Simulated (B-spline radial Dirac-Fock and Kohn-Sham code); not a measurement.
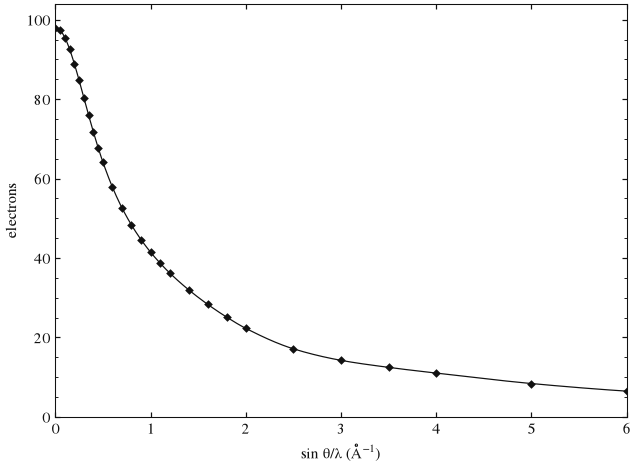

The X-ray form factor f against sin θ/λ. Species: Db⁷⁺ ([Rn] 5f12). Level of theory: the spherical Dirac–Fock density (average of configuration); calculated with a radial B-spline solver.

How many electrons does the species have?

98, the value of f at zero angle.

Where has f fallen to half its forward value?

Near sin θ/λ = 0.78 Å⁻¹.

What is f at sin θ/λ = 1.00 Å⁻¹?

41.5 electrons.
